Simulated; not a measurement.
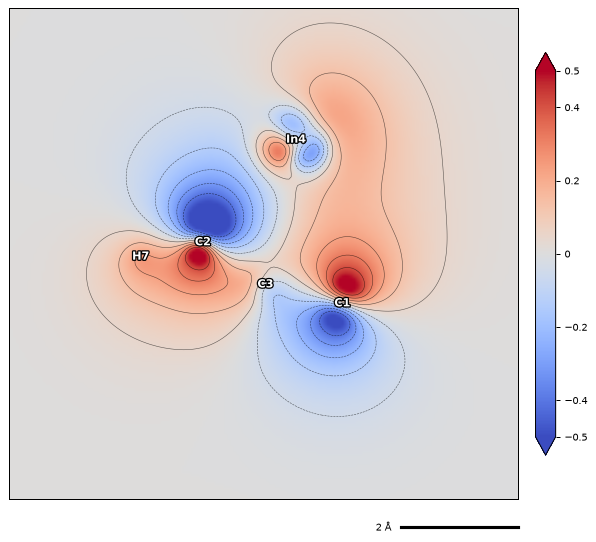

C3H3In (SMILES C=[C]1[CH-][In+]1). One frontier orbital on the plane of atoms In4, C2 and H7 (values in Å⁻³ᐟ²; the overall sign is arbitrary).

Geometry: PBE0-D3(BJ)/def2-SVP; core potentials replace the inner electrons of In.

Method: isolated molecule in a Gaussian basis; Kohn-Sham density functional theory, functional PBE0.

```xyz
7

C    -0.6671   -0.0933    1.0176
C     0.8253    0.0681   -1.0969
C     0.1553   -0.2329   -0.0423
In   -0.1654    2.1758   -0.7127
H    -1.7145   -0.4049    0.9548
H    -0.2607    0.0848    2.0183
H     1.4896   -0.5040   -1.7419
```

Q: Which orbital is it: HOMO or LUMO?

A: The HOMO, at −6.13 eV. It lies mainly on C2 (about 30 %), In4 (about 30 %), C1 (about 25 %) and C3 (about 10 %).

Run time: the run behind this (7 atoms in its input) needed 2 s (wall time) on 2 threads of AMD EPYC 9B45 (Zen 5). The host was shared with other jobs. The program was a development build.
